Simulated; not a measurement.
# Gate voltage at the highest density: 2H-TiCl2 monolayer

A layer charged from two gates alike needs a voltage that grows with the carrier density; the slope is e over the total capacitance.

Set-up. Plane waves with PAW datasets (the program's set soft_2), PBE-D3(BJ); isolated slab, charged sheets 6 Å from the outer atoms behind model barriers, atoms held, Fermi-Dirac smearing of 0.05 eV. The voltage is that of the gates (their mean) against the layer's Fermi level, from the uncharged case, which has a gap of 0.92 eV.

```
  run  added electrons (10¹³ per cm²)  gate voltage (V)
run 1                            0.50              0.55
run 2                            2.00              1.31
run 3                            6.00                 ?
```

Q: Estimate the withheld value from the rows shown.

Two rows fix a line: slope = (1.31 − 0.55) / (2.00 − 0.50) = 0.5067, intercept 0.2966. The capacitance is 1.602/0.5067 = 3.16 µF/cm², against 2.95 µF/cm² for plates 6 Å apart in vacuum on both sides; it is the larger, as where the added charge has its centre outside the outer atoms (not examined here). The intercept is mostly the shift of the Fermi level from inside the gap to the band edge. At 6.00 it gives 0.5067 × 6.00 + 0.2966 = 3.34 V, beyond the rows fitted. Rounding of the rows alone allows about ±0.032 V there; two rows can't show whether the line holds.

The run itself gives 3.20 V: a miss of −0.14 V, or 4.4 % of the value. The capacitance rises towards the highest density.

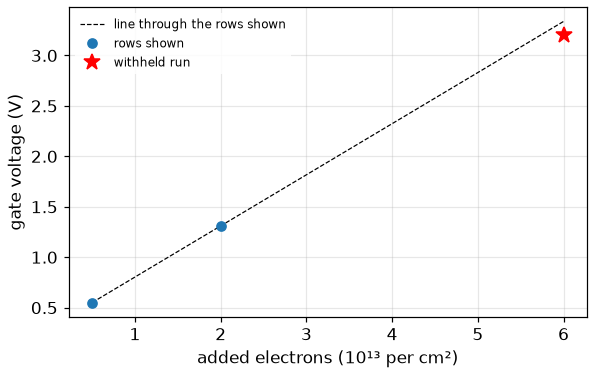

The fit and the withheld run.

**Limits.** The gates are model sheets, not atoms, and low densities sample few k-points.

Wall times in the study that this comes from, which may hold more runs than are used here (PBE-D3(BJ), TiCl2, 3 atoms, cutoff 420 eV), all on 4 threads of AMD EPYC 7R13 (Zen 3), shared host:

| run | charge | k-mesh | wall time |
| --- | --- | --- | --- |
| cell relaxation | 0 | 12×12×1 | 14 s |
| SCF, bands and DOS | 0 | 36×36×1 | 20 s |
| SCF and bands | -0.004542 | 36×36×1 | 23 s |
| SCF and bands | +0.004542 | 36×36×1 | 22 s |
| SCF and bands | -0.018164 | 36×36×1 | 21 s |
| SCF and bands | +0.018164 | 36×36×1 | 23 s |
| SCF, bands and DOS | -0.054494 | 36×36×1 | 21 s |
| SCF, bands and DOS | +0.054494 | 36×36×1 | 23 s |

[Logs are printed without paths, hosts, clocks, repeated set-up lines and the standing remarks that a program may print on its own settings, such as how far it seeks lower states.]
